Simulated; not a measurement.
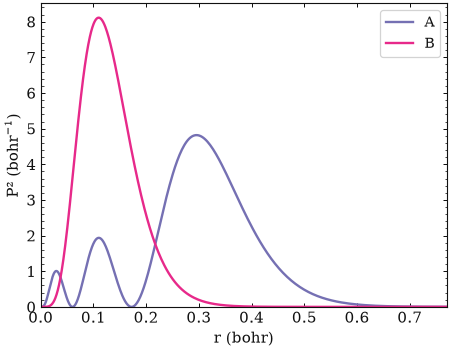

System: the Am⁶⁰⁺ ion, configuration [Ar] 3d10 4s2 4p5 (4p1/2: 2, 4p3/2: 3). Level of theory: Dirac Kohn-Sham, Slater X-alpha with alpha = 0.667, spin-unpolarised, spherical densities, point nucleus. Computed with the in-house radial solver.

The plot shows the radial probability densities P² (large components) of 4p3/2 and 3d5/2.

Q: Which curve belongs to which orbital?

Answer: A is 4p3/2; B is 3d5/2. 3d5/2: outer maximum at 0.110 bohr, ⟨r⟩ = 0.132 bohr, 0 nodes, eigenvalue −7220 eV; 4p3/2: outer maximum at 0.296 bohr, ⟨r⟩ = 0.296 bohr, 2 nodes, eigenvalue −3999 eV.

The run behind this took 0.09 s of wall time on one thread (processor not recorded).
